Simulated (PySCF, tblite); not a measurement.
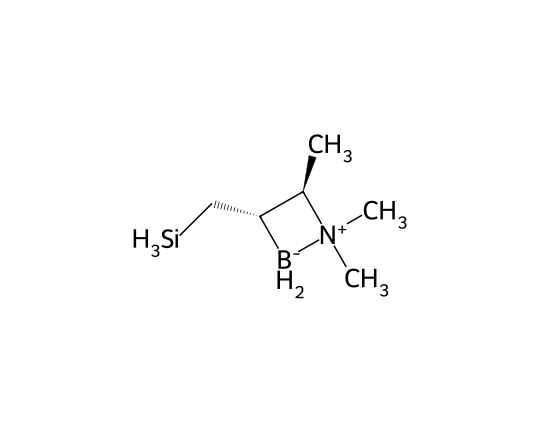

Skeletal drawing of a molecule.

Give its SMILES.

C[C@@H]1[C@@H](C[SiH3])[BH2-][N+]1(C)C

What is the molecular formula?

C6H18BNSi.

An optimisation with GFN2-xTB gave a structure of which point group?

C1.

More results for the same structure follow; atom numbers are the same in all pictures, views and colours differ. Computed geometry: GFN2-xTB optimisation. A GFN2-xTB frequency run at this geometry shows a minimum.

**Geometry**

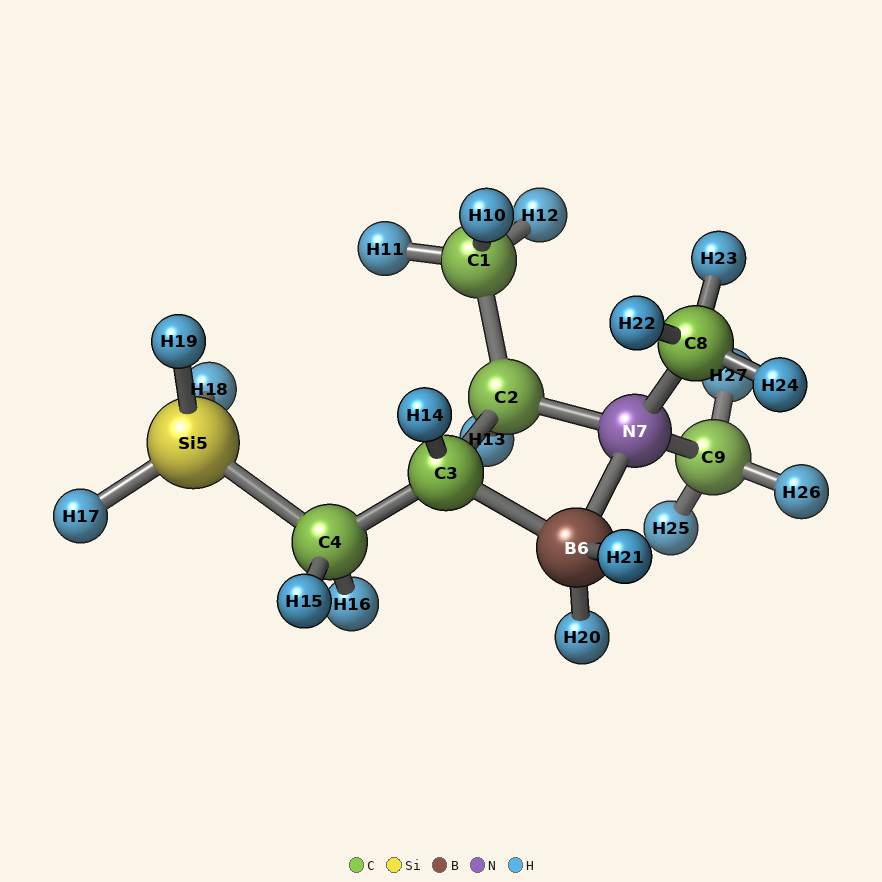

The atoms are numbered. A GFN2-xTB frequency run at this geometry shows a minimum.

List the bonds and their lengths. Leave out bonds to hydrogen.

| bond | length (Å) | order |
| --- | --- | --- |
| C1–C2 | 1.520 | single |
| C2–C3 | 1.528 | single |
| C2–N7 | 1.493 | single |
| C3–C4 | 1.526 | single |
| C3–B6 | 1.639 | single |
| C4–Si5 | 1.898 | single |
| B6–N7 | 1.664 | single |
| N7–C8 | 1.455 | single |
| N7–C9 | 1.454 | single |

**Charges**

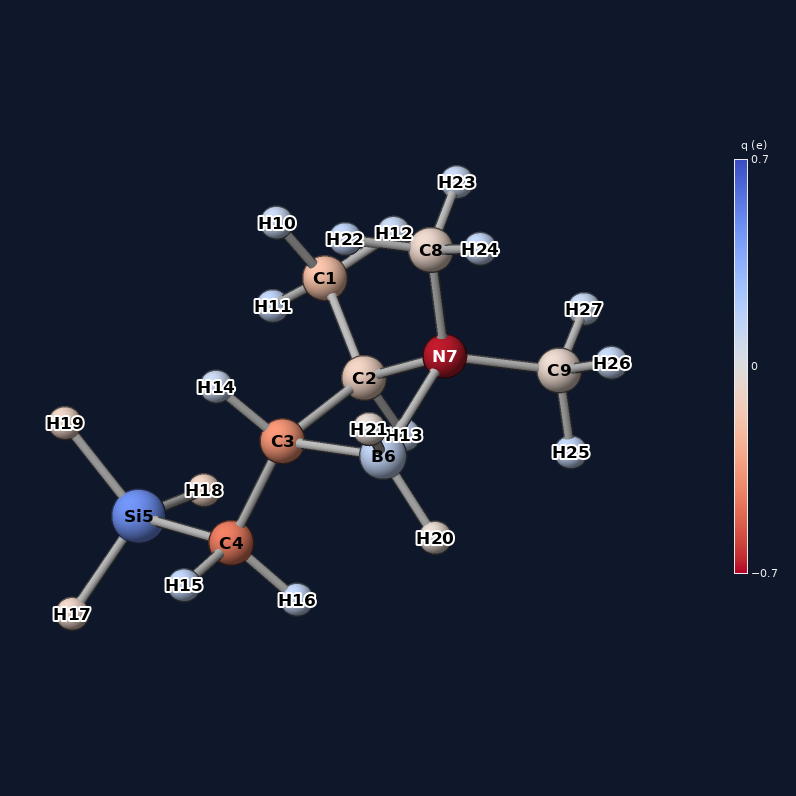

Atoms are coloured by their Mulliken charges. A GFN2-xTB frequency run at this geometry shows a minimum. Method: PBE0/pcSseg-1, gas phase (PySCF 2.14.0).

List the Mulliken charges.

```
atom  value (e)
  C1      −0.19
  C2      −0.11
  C3      −0.36
  C4      −0.44
 Si5       0.47
  B6       0.14
  N7      −0.67
  C8      −0.07
  C9      −0.06
 H10       0.11
 H11       0.15
 H12       0.11
 H13       0.12
 H14       0.10
 H15       0.15
 H16       0.13
 H17      −0.09
 H18      −0.10
 H19      −0.09
 H20      −0.05
 H21      −0.04
 H22       0.15
 H23       0.12
 H24       0.14
 H25       0.14
 H26       0.13
 H27       0.11
```

**Ring current**

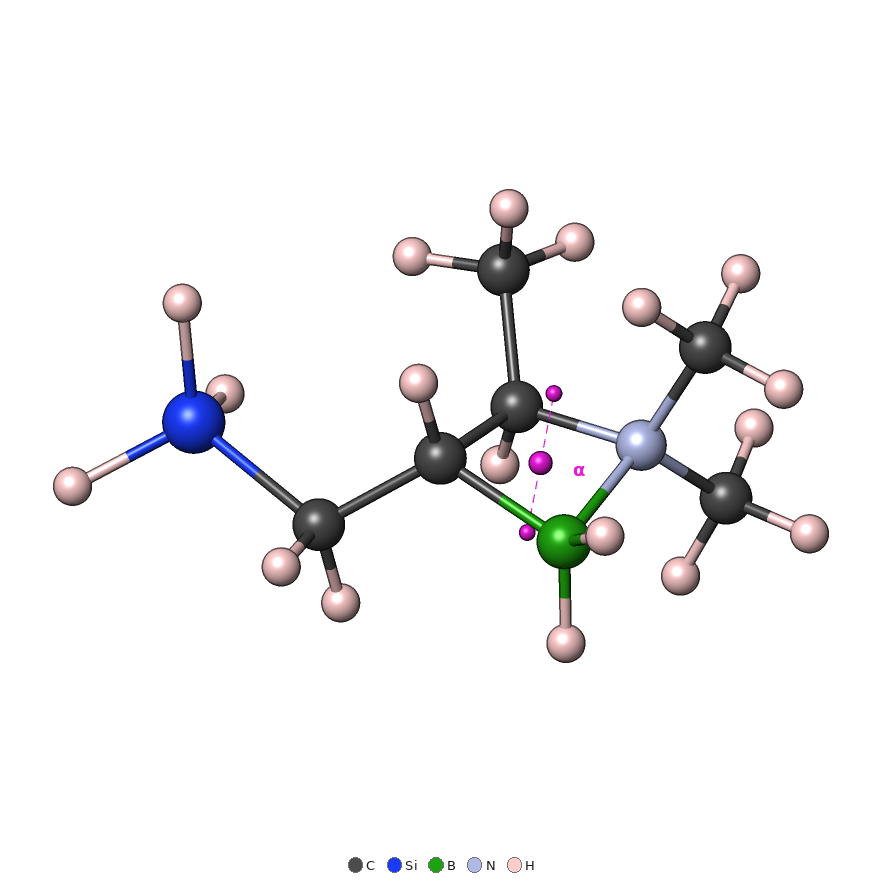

The small points mark where nucleus-independent chemical shifts (NICS) were computed: at the centre of each lettered ring and 1 Å above and below it. A GFN2-xTB frequency run at this geometry shows a minimum. Level of theory: GIAO PBE0/pcSseg-1 NMR shielding, non-relativistic, gas phase (PySCF 2.14.0).

Give NICS(0), NICS(1) and the out-of-plane component NICS(1)zz for each ring (means of the two sides).

```csv
ring,members,NICS(0),NICS(1),NICS(1)zz
α,C2BN,−5.6,−2.0,2.1
```

Values in ppm.

**NMR shielding**

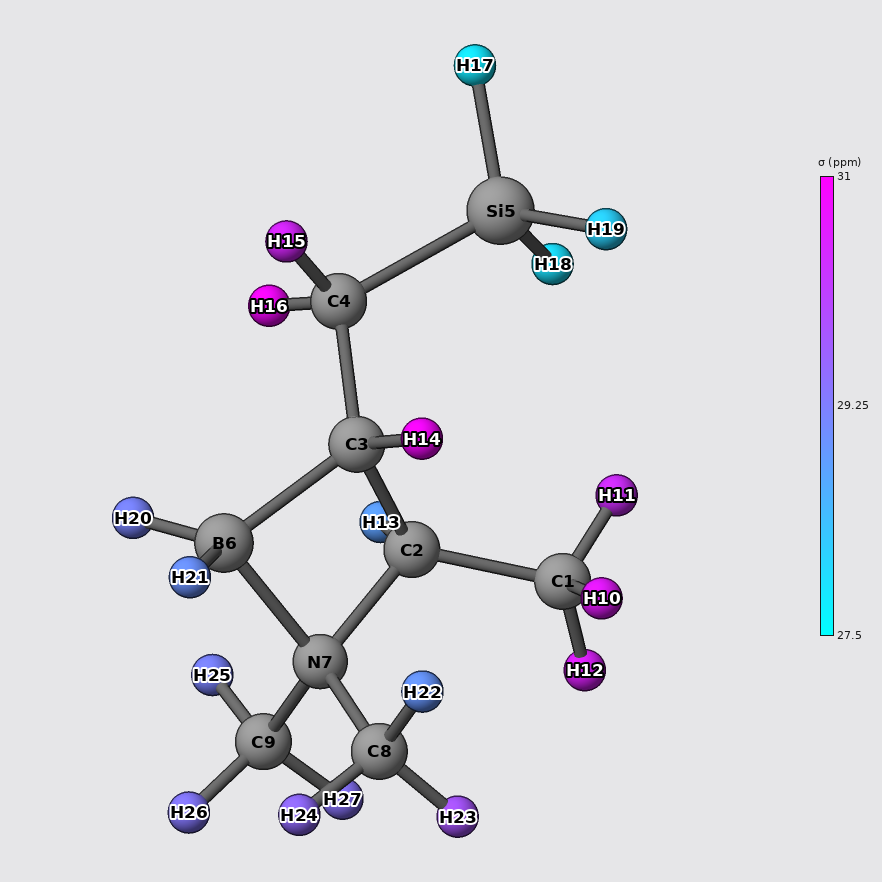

Atoms are coloured by their isotropic NMR shieldings (H only, the others grey). A GFN2-xTB frequency run at this geometry shows a minimum. Level of theory: GIAO PBE0/pcSseg-1 NMR shielding, non-relativistic, gas phase (PySCF 2.14.0).

Give the isotropic NMR shieldings of the H atoms atom by atom.

| atom | σ (ppm) |
| --- | --- |
| H10 | 30.65 |
| H11 | 30.36 |
| H12 | 30.55 |
| H13 | 28.79 |
| H14 | 30.89 |
| H15 | 30.46 |
| H16 | 30.90 |
| H17 | 27.81 |
| H18 | 27.90 |
| H19 | 28.10 |
| H20 | 29.18 |
| H21 | 28.98 |
| H22 | 28.93 |
| H23 | 29.82 |
| H24 | 29.51 |
| H25 | 29.19 |
| H26 | 29.34 |
| H27 | 29.39 |

**Electronic properties**

A GFN2-xTB frequency run at this geometry shows a minimum. Properties computed with PBE0/pcSseg-1, gas phase (PySCF 2.14.0).

Estimate the HOMO energy (Kohn–Sham orbital).

−6.72 eV.

Give the HOMO–LUMO gap at this level.

7.67 eV.

What is the dipole moment?

4.20 D.

Mulliken values depend strongly on the basis set and can even reverse the polarity of a bond. The geometry is semi-empirical. Around B, Si such bond lengths and angles can be off by a tenth of an ångström or more and by several degrees, and values that hang on the shape move with them.

Wall time with 27 atoms in the input: PBE0/pcSseg-1 NMR shielding in PySCF, 2.5 min, on one thread of Arm Neoverse N1. The hosts were shared with other jobs, which can slow a run.
